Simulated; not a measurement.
**Run report: PtC18, nudged elastic band (part 2 of 2)**

Continued. System: PtC18 (slab, 19 atoms in the cell). Method: DFT PBEsol, scalar-relativistic, plane waves, PAW, no spin polarisation; cutoff 420 eV, 2×2×1 k-mesh, Gaussian smearing of 0.02 eV. It belongs to a series of runs on one base structure; here: band between the two ends.

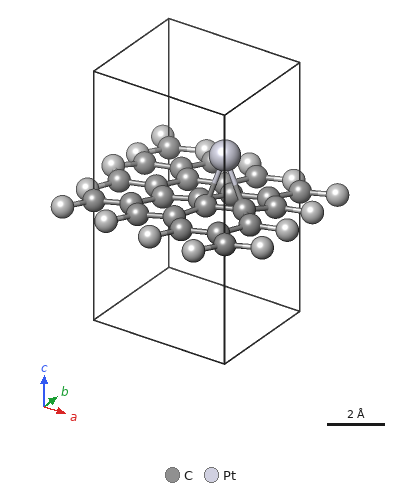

*The structure as given in the input (ball-and-stick view of the cell of the calculation, with the vacuum cut short, seen slightly off an axis; neighbours outside the cell are drawn fainter).*

Output, continued:
```
  k-point 2: bands = ["-97.5139", "-52.3074", "-51.6491", "-51.4792", "-19.4388", "-19.2459", "-18.0816", "-17.9826", "-15.6866", "-15.5532", "-15.5242", "-15.4507", "-14.6869", "-13.7663", "-11.9978", "-11.9217", "-11.8247", "-11.7933", "-8.6888", "-8.6870", "-8.5222", "-8.4457", "-8.2768", "-8.1869", "-7.8141", "-7.3322", "-6.9972", "-6.9240", "-6.8785", "-6.1735", "-5.9387", "-5.8770", "-5.7483", "-4.7376", "-4.5483", "-4.1255", "-3.8254", "-3.4207", "-3.1012", "-2.8760", "-2.0207", "-1.9193", "-1.8448", "-1.5000", "-1.2655", "-0.0064", "1.3273", "2.0358", "2.0990", "2.1592", "2.2508", "3.3209", "4.1756", "4.3566", "4.6130", "4.9013", "5.2973", "5.2997", "5.8064", "5.9822", "6.2173", "6.2611", "6.8536", "6.9156"]
  k-point 3: bands = ["-97.5139", "-52.3074", "-51.6491", "-51.4792", "-19.4454", "-19.2370", "-18.0801", "-17.9856", "-15.7152", "-15.5450", "-15.5091", "-15.4464", "-14.7292", "-13.6857", "-11.9895", "-11.9594", "-11.8060", "-11.8058", "-8.8424", "-8.6296", "-8.5227", "-8.4352", "-8.2949", "-8.2699", "-7.8000", "-7.3060", "-6.9333", "-6.8758", "-6.8222", "-6.0995", "-5.9993", "-5.8577", "-5.6629", "-4.8099", "-4.6324", "-4.1438", "-3.6999", "-3.4615", "-3.1139", "-2.9093", "-2.1433", "-1.9213", "-1.7932", "-1.4336", "-1.3625", "0.0720", "1.3308", "2.0645", "2.1372", "2.1834", "2.2372", "3.2553", "4.1722", "4.4252", "4.5811", "4.8781", "5.2881", "5.2980", "5.8433", "5.9529", "6.2608", "6.2620", "6.8479", "6.9254"]
this run last wrote the band of iteration 8 to [file]
--- NEB band (7 images, 8 band iterations, 342 SCF iterations) ---
  forward barrier  = 0.174544 eV
  backward barrier = 0.174544 eV
  lagrangian_above_aufbau_ev (what the smearing adds, to first order; not taken off the barriers): saddle image -0.000000 eV, end points -0.000000 and -0.000000 eV
  climbing image's point = of an order that was not read
  energies are F+E_penalty+E_count in eV, relative to image 0
  image     s (Å)  Δ vs image 0  max|band force component| (eV/Å)
      0    0.0000      0.000000                                 —
      1    0.4776      0.141383                          1.473e-2
      2    0.9553      0.077755                          1.822e-2
      3    1.4329      0.020017                          3.042e-2
  *   4    1.9106      0.174544                          6.421e-3
      5    2.2328      0.075724                          1.260e-2
      6    2.5550     -0.000000                                 —
  climbing-image geometry (image 4):
  cell:  # Å, volume = 568.7750 Å³
    - [7.398, 0.0, 0.0]
    - [-3.699, 6.406856, 0.0]
    - [0.0, 0.0, 12.0]
  atoms:
    - { symbol: C, position: [0.0013803563794478645, -0.00282618486109669, 0.07907938990185778] }
    - { symbol: C, position: [0.22362355196952632, 0.10781786383284074, 0.08094997524933337] }
    - { symbol: C, position: [0.0024030899032846664, 0.3288540123896191, 0.08247593989534371] }
    - { symbol: C, position: [0.2237309988029758, 0.44098363014633585, 0.07827344914325358] }
    - { symbol: C, position: [-0.00011819405126284321, 0.6648099795099792, 0.09156481949453478] }
    - { symbol: C, position: [0.22595960972857557, 0.775654369177995, 0.09302083501189293] }
    - { symbol: C, position: [0.33596701514364447, -0.002026567630972271, 0.08636803600460274] }
    - { symbol: C, position: [0.5566308808107941, 0.1080808342558624, 0.08527489710158254] }
    - { symbol: C, position: [0.3352256263003007, 0.32949038025639193, 0.07831497589569708] }
    - { symbol: C, position: [0.556905509946934, 0.4411047698961063, 0.08094385983475902] }
    - { symbol: C, position: [0.33586755002326213, 0.6623209677902288, 0.08248699552187885] }
    - { symbol: C, position: [0.5564468814391234, 0.7747211552655644, 0.08054261965221154] }
    - { symbol: C, position: [0.6682587041484535, -0.0035206093420125885, 0.0831331287997031] }
    - { symbol: C, position: [0.8900114202515718, 0.10827206477438721, 0.08054328019059134] }
    - { symbol: C, position: [0.6667351580549857, 0.32875264075477034, 0.08632271830555988] }
    - { symbol: C, position: [0.889035138233598, 0.4387330818965655, 0.09299596199687968] }
    - { symbol: C, position: [0.6675531551445859, 0.663343758405815, 0.07907368308244997] }
    - { symbol: C, position: [0.8876788967962934, 0.7770432123517024, 0.08127487851425712] }
    - { symbol: Pt, position: [1.0314375609739057, 0.6329160211299177, 0.2548599764036109] }
```

The last band as extended XYZ (Å, eV, eV/Å):
```
19
Lattice="7.3980 0.0000 0.0000 -3.6990 6.4069 0.0000 0.0000 0.0000 12.0000" Properties=species:S:1:pos:R:3:forces:R:3 image=0 energy=-16819.70872
C     0.0325   -0.0100    0.9422    0.0003  -0.0002   0.0023
C     1.2601    0.6988    0.9671   -0.0014  -0.0011  -0.0006
C    -1.1814    2.1186    1.0234   -0.0003   0.0006   0.0016
C     0.0250    2.8336    0.9699   -0.0010   0.0016  -0.0018
C    -2.4300    4.2814    1.0235   -0.0017   0.0002   0.0007
C    -1.2077    4.9687    0.9700    0.0025  -0.0018  -0.0022
C     2.4975   -0.0102    0.9700   -0.0018   0.0024  -0.0012
C     3.7199    0.6771    1.0236    0.0008  -0.0009   0.0005
C     1.2647    2.1249    0.9699    0.0028  -0.0016  -0.0011
C     2.4712    2.8398    1.0235   -0.0003   0.0009   0.0011
C     0.0297    4.2597    0.9671    0.0023   0.0007  -0.0001
C     1.2574    4.9684    0.9422   -0.0014   0.0007   0.0024
C     4.9642   -0.0139    0.9589    0.0019   0.0000   0.0001
C     6.1929    0.6955    0.9589   -0.0018  -0.0012  -0.0008
C     3.7108    2.1137    1.1797   -0.0030  -0.0002  -0.0020
C     4.9770    2.8448    1.1795    0.0023  -0.0002  -0.0013
C     2.4950    4.2629    0.9589    0.0017   0.0005  -0.0009
C     3.7237    4.9723    0.9588   -0.0016  -0.0003   0.0005
Pt    4.3442    2.4793    3.1030   -0.0003  -0.0001   0.0025
19
Lattice="7.3980 0.0000 0.0000 -3.6990 6.4069 0.0000 0.0000 0.0000 12.0000" Properties=species:S:1:pos:R:3:forces:R:3 image=1 energy=-16819.56734
C     0.0299   -0.0169    0.9620    0.0041   0.0162  -0.0099
C     1.2575    0.6952    0.9954    0.0160   0.0288  -0.0012
C    -1.1767    2.1076    0.9836    0.0113   0.0156  -0.0028
C     0.0286    2.8292    0.9474    0.0070   0.0125   0.0048
C    -2.4337    4.2768    1.0622    0.0190   0.0181  -0.0723
C    -1.2035    4.9713    1.0040    0.0021   0.0092  -0.0328
C     2.4977   -0.0135    1.0171    0.0111   0.0193  -0.0046
C     3.7196    0.6840    1.0559    0.0107   0.0055   0.0219
C     1.2670    2.1184    0.9701    0.0090   0.0070   0.0042
C     2.4774    2.8357    1.0044    0.0028   0.0173   0.0249
C     0.0269    4.2554    0.9620    0.0099   0.0203  -0.0025
C     1.2538    4.9675    0.9403    0.0061   0.0121  -0.0005
C     4.9598   -0.0164    0.9772    0.0112   0.0189   0.0036
C     6.1921    0.6899    0.9559    0.0023   0.0169   0.0020
C     3.7150    2.1178    1.1620    0.0064   0.0141   0.0694
C     4.9798    2.8324    1.1077    0.0159   0.0310   0.0193
C     2.4917    4.2577    0.9418    0.0073   0.0183   0.0004
C     3.7148    4.9717    0.9742    0.0129   0.0134  -0.0238
Pt    4.5545    2.8972    3.0667   -0.1650  -0.2946   0.0002
19
Lattice="7.3980 0.0000 0.0000 -3.6990 6.4069 0.0000 0.0000 0.0000 12.0000" Properties=species:S:1:pos:R:3:forces:R:3 image=2 energy=-16819.63097
C     0.0303   -0.0216    0.9707   -0.0177  -0.0298   0.0101
C     1.2595    0.6979    0.9892    0.0046  -0.0007  -0.0051
C    -1.1842    2.1001    0.9945   -0.0290  -0.0328   0.0125
C     0.0315    2.8349    0.9562   -0.0021  -0.0071   0.0088
C    -2.4424    4.2670    1.1752   -0.0191  -0.0401   0.1079
C    -1.1962    4.9808    1.0483   -0.0032  -0.0054   0.0401
C     2.4920   -0.0215    1.0056   -0.0249  -0.0295  -0.0130
C     3.7239    0.6947    0.9923    0.0096   0.0004  -0.0576
C     1.2611    2.1166    0.9568   -0.0217  -0.0267  -0.0143
C     2.4854    2.8368    0.9668    0.0045   0.0019  -0.0304
C     0.0279    4.2542    0.9710   -0.0076  -0.0251   0.0098
C     1.2579    4.9726    0.9413   -0.0048  -0.0116  -0.0008
C     4.9587   -0.0166    0.9642   -0.0114  -0.0114  -0.0112
C     6.1939    0.6966    0.9540   -0.0115   0.0031  -0.0040
C     3.7084    2.1017    1.0398   -0.0164  -0.0427  -0.1153
C     4.9640    2.8102    1.1273   -0.0311  -0.0356   0.0157
C     2.4894    4.2545    0.9463   -0.0106  -0.0338   0.0039
C     3.7130    4.9810    1.0116   -0.0071  -0.0068   0.0362
Pt    4.7838    3.2773    3.0788    0.1999   0.3337   0.0066
19
Lattice="7.3980 0.0000 0.0000 -3.6990 6.4069 0.0000 0.0000 0.0000 12.0000" Properties=species:S:1:pos:R:3:forces:R:3 image=3 energy=-16819.68871
C     0.0223   -0.0225    0.9589    0.0107   0.0113   0.0076
C     1.2563    0.6928    0.9603    0.0069   0.0099  -0.0014
C    -1.1953    2.0993    1.0255    0.0066   0.0133   0.0089
C     0.0266    2.8290    0.9523    0.0066   0.0035   0.0077
C    -2.4432    4.2736    1.1511    0.0180   0.0139   0.0296
C    -1.1918    4.9821    1.0148   -0.0002   0.0155  -0.0420
C     2.4903   -0.0213    0.9703    0.0062   0.0042  -0.0177
C     3.7236    0.6972    0.9888    0.0022   0.0088  -0.0137
C     1.2570    2.1101    0.9414    0.0085   0.0158   0.0020
C     2.4877    2.8290    0.9691   -0.0011   0.0098  -0.0014
C     0.0287    4.2473    0.9552    0.0019   0.0142  -0.0071
C     1.2563    4.9667    0.9480    0.0068   0.0179  -0.0087
C     4.9553   -0.0223    0.9806    0.0108   0.0096  -0.0100
C     6.1866    0.6966    0.9747    0.0075   0.0108  -0.0007
C     3.7093    2.0997    1.0449    0.0055   0.0119   0.0051
C     4.9572    2.8131    1.1926    0.0145  -0.0004  -0.0103
C     2.4857    4.2479    0.9605    0.0076   0.0031   0.0008
C     3.7044    4.9819    1.0083    0.0110   0.0174   0.0121
Pt    5.0462    3.6728    3.0929   -0.1300  -0.1906   0.0391
19
Lattice="7.3980 0.0000 0.0000 -3.6990 6.4069 0.0000 0.0000 0.0000 12.0000" Properties=species:S:1:pos:R:3:forces:R:3 image=4 energy=-16819.53418
C     0.0207   -0.0181    0.9490   -0.0019  -0.0011  -0.0008
C     1.2555    0.6908    0.9714    0.0047  -0.0012   0.0009
C    -1.1987    2.1069    0.9897   -0.0022  -0.0049  -0.0012
C     0.0240    2.8253    0.9393    0.0038  -0.0002   0.0013
C    -2.4600    4.2593    1.0988   -0.0048   0.0064  -0.0050
C    -1.1975    4.9695    1.1162    0.0018  -0.0016   0.0025
C     2.4930   -0.0130    1.0364   -0.0037   0.0015   0.0002
C     3.7182    0.6925    1.0233    0.0014   0.0014  -0.0004
C     1.2612    2.1110    0.9398   -0.0006   0.0013  -0.0016
C     2.4883    2.8261    0.9713    0.0017  -0.0045  -0.0016
C     0.0348    4.2434    0.9898    0.0001   0.0024  -0.0016
C     1.2509    4.9635    0.9665    0.0037  -0.0017   0.0021
C     4.9568   -0.0226    0.9976   -0.0027  -0.0021  -0.0013
C     6.1838    0.6937    0.9665    0.0008   0.0014   0.0009
C     3.7165    2.1063    1.0359   -0.0057  -0.0039   0.0040
C     4.9542    2.8109    1.1160    0.0066   0.0043   0.0053
C     2.4848    4.2499    0.9489   -0.0050   0.0041  -0.0008
C     3.6928    4.9784    0.9753    0.0011  -0.0005  -0.0005
Pt    5.2894    4.0550    3.0583    0.0010  -0.0010  -0.0024
19
Lattice="7.3980 0.0000 0.0000 -3.6990 6.4069 0.0000 0.0000 0.0000 12.0000" Properties=species:S:1:pos:R:3:forces:R:3 image=5 energy=-16819.63300
C     0.0265   -0.0098    0.9559   -0.0108  -0.0162   0.0088
C     1.2572    0.6966    0.9735   -0.0057  -0.0133   0.0031
C    -1.1987    2.1163    0.9653   -0.0148  -0.0065  -0.0320
C     0.0268    2.8284    0.9453   -0.0117  -0.0174   0.0091
C    -2.4613    4.2492    1.1244   -0.0164  -0.0435   0.0338
C    -1.1954    4.9702    1.1790   -0.0215  -0.0279   0.0815
C     2.4986    0.0002    1.0537   -0.0033  -0.0114   0.0244
C     3.7203    0.6928    1.0091   -0.0131  -0.0280  -0.0212
C     1.2647    2.1211    0.9416   -0.0141  -0.0130   0.0026
C     2.4914    2.8315    0.9634   -0.0073  -0.0100  -0.0124
C     0.0444    4.2513    1.0128    0.0026  -0.0112   0.0321
C     1.2523    4.9676    0.9712   -0.0151  -0.0243   0.0087
C     4.9597   -0.0148    0.9910   -0.0012  -0.0020  -0.0099
C     6.1876    0.6957    0.9565   -0.0130  -0.0252  -0.0137
C     3.7248    2.1181    0.9919   -0.0064  -0.0067  -0.0593
C     4.9509    2.8079    1.0362   -0.0163  -0.0377  -0.1050
C     2.4916    4.2580    0.9514   -0.0029  -0.0219   0.0018
C     3.6971    4.9764    0.9912   -0.0080  -0.0220   0.0246
Pt    5.4357    4.3280    3.0766    0.1789   0.3381   0.0230
19
Lattice="7.3980 0.0000 0.0000 -3.6990 6.4069 0.0000 0.0000 0.0000 12.0000" Properties=species:S:1:pos:R:3:forces:R:3 image=6 energy=-16819.70872
C     0.0290   -0.0083    0.9589    0.0018   0.0005  -0.0009
C     1.2577    0.7011    0.9588   -0.0017  -0.0003   0.0005
C    -1.2008    2.1217    0.9589    0.0019   0.0000   0.0001
C     0.0279    2.8311    0.9589   -0.0018  -0.0013  -0.0008
C    -2.4542    4.2493    1.1797   -0.0030  -0.0002  -0.0020
C    -1.1880    4.9804    1.1795    0.0023  -0.0002  -0.0013
C     2.5020    0.0101    1.0235   -0.0017   0.0002   0.0007
C     3.7243    0.6974    0.9700    0.0025  -0.0018  -0.0022
C     1.2655    2.1256    0.9422    0.0003  -0.0002   0.0023
C     2.4931    2.8344    0.9671   -0.0015  -0.0011  -0.0006
C     0.0516    4.2542    1.0234   -0.0003   0.0006   0.0016
C     1.2580    4.9692    0.9699   -0.0009   0.0016  -0.0018
C     4.9617   -0.0116    0.9671    0.0023   0.0007  -0.0001
C     6.1894    0.6972    0.9422   -0.0014   0.0007   0.0024
C     3.7305    2.1254    0.9700   -0.0018   0.0023  -0.0012
C     4.9529    2.8127    1.0236    0.0008  -0.0009   0.0005
C     2.4977    4.2605    0.9699    0.0028  -0.0015  -0.0011
C     3.7042    4.9754    1.0235   -0.0003   0.0009   0.0011
Pt    5.5772    4.6149    3.1030   -0.0003  -0.0001   0.0025
```

The run was set up as follows.

Input file:
```yaml
crystal:
  lattice:
    - [7.398, 0.0, 0.0]
    - [-3.699, 6.406856, 0.0]
    - [0.0, 0.0, 12.0]
  atoms:
    - { symbol: C, position: [0.00360544, -0.00156397, 0.07851269] }
    - { symbol: C, position: [0.22485749, 0.10906377, 0.08059141] }
    - { symbol: C, position: [0.00564717, 0.33067006, 0.08528455] }
    - { symbol: C, position: [0.22452155, 0.44227106, 0.08082426] }
    - { symbol: C, position: [0.0056515, 0.6682462, 0.08529135] }
    - { symbol: C, position: [0.22452252, 0.77552587, 0.08083252] }
    - { symbol: C, position: [0.33679168, -0.00159635, 0.08083227] }
    - { symbol: C, position: [0.55566578, 0.10568232, 0.08529845] }
    - { symbol: C, position: [0.33678423, 0.33165562, 0.08082648] }
    - { symbol: C, position: [0.55566191, 0.44324775, 0.08529438] }
    - { symbol: C, position: [0.33645212, 0.6648632, 0.0805884] }
    - { symbol: C, position: [0.55770716, 0.77548514, 0.07851392] }
    - { symbol: C, position: [0.66993324, -0.00216814, 0.07990642] }
    - { symbol: C, position: [0.89137993, 0.10855336, 0.07990583] }
    - { symbol: C, position: [0.66655603, 0.32990972, 0.09830655] }
    - { symbol: C, position: [0.8947631, 0.44401777, 0.09829483] }
    - { symbol: C, position: [0.66993192, 0.66536784, 0.07990831] }
    - { symbol: C, position: [0.89137888, 0.77609156, 0.07990216] }
    - { symbol: Pt, position: [0.78069908, 0.38698042, 0.25858464] }
basis:
  ecutwfc: 420.0
kpoints:
  mp_grid: { grid: [2, 2, 1] }
hamiltonian:
  xc: pbesol
scf:
  occupations: { method: gaussian, width: 0.02 }
  lower_state_search: "off"
neb:
  images: 5
  f_tol: 0.05
  initial_path: idpp
  max_iterations: 22
  final_atoms:
    - { symbol: C, position: [0.00326525, -0.00129883, 0.07990831] }
    - { symbol: C, position: [0.22471221, 0.10942489, 0.07990216] }
    - { symbol: C, position: [0.00326657, 0.33116519, 0.07990642] }
    - { symbol: C, position: [0.22471326, 0.44188669, 0.07990583] }
    - { symbol: C, position: [-0.00011064, 0.66324305, 0.09830655] }
    - { symbol: C, position: [0.22809643, 0.7773511, 0.09829483] }
    - { symbol: C, position: [0.33898483, 0.00157953, 0.08529135] }
    - { symbol: C, position: [0.55785585, 0.1088592, 0.08083252] }
    - { symbol: C, position: [0.33693877, 0.33176936, 0.07851269] }
    - { symbol: C, position: [0.55819082, 0.4423971, 0.08059141] }
    - { symbol: C, position: [0.3389805, 0.66400339, 0.08528455] }
    - { symbol: C, position: [0.55785488, 0.77560439, 0.08082426] }
    - { symbol: C, position: [0.66978545, -0.00180347, 0.0805884] }
    - { symbol: C, position: [0.89104049, 0.10881847, 0.07851392] }
    - { symbol: C, position: [0.67012501, 0.33173698, 0.08083227] }
    - { symbol: C, position: [0.88899911, 0.43901565, 0.08529845] }
    - { symbol: C, position: [0.67011756, 0.66498895, 0.08082648] }
    - { symbol: C, position: [0.88899524, 0.77658108, 0.08529438] }
    - { symbol: Pt, position: [1.11403241, 0.72031375, 0.25858464] }
  order_check: false
```

Launch command:
```bash
dft run input.yaml --threads 1 --pin off --max-ram 3072MiB --backend cpu --events-out ev --progress --plain --runs-dir out
```

Key numbers:

| quantity | value |
| --- | --- |
| outcome | converged |
| highest image above the start | 0.174 eV |
| highest image above the end | 0.174 eV |
| electrons treated | 90 |
| hardware | 1 thread of Arm Neoverse V1, 24 GiB of memory available, shared host |
| wall time | 6.1 min |
| peak memory | 1 GiB |

Spin–orbit coupling is left out, which matters for Pt. The k-point mesh may be coarse for a cell of this size, so the results may not be converged. Whether the highest image is a saddle point, and of what order, was not checked.
